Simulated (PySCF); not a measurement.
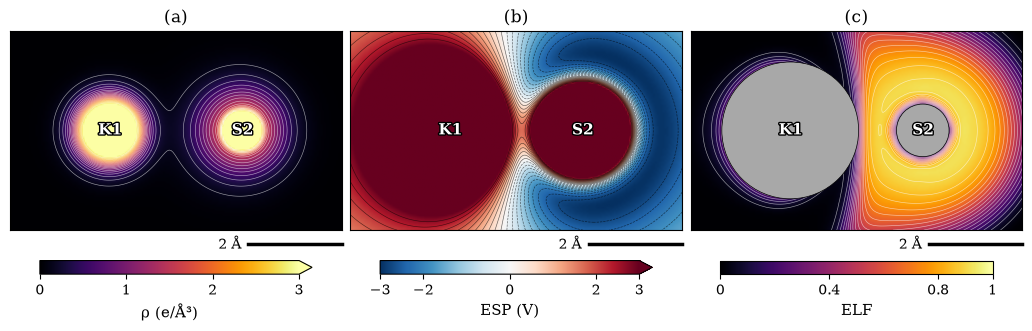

*KS (doublet). (a) total electron density; (b) electrostatic potential; (c) electron localisation function on a plane that holds the molecular axis. Grey discs cover the atomic cores in the ELF map.*

Computed with PySCF 2.14.0, PBE0/x2c-TZVPall, spin-free X2C-1e, Gaussian nucleus, at a bond length of 2.832 Å.

> What do the fields say about this system?

- Atoms in the plane: K and S.
- K–S (2.83 Å): ρ at the midpoint is about 0.21 e/Å³; the ELF peaks at about 0.90 in the valence shell of S, 0.9 Å from its nucleus, and is about 0.25 at the midpoint (an ionic contact with no shared pair).
- Outside the dense part of the molecule the potential is most negative (−3.0 V) near S2.
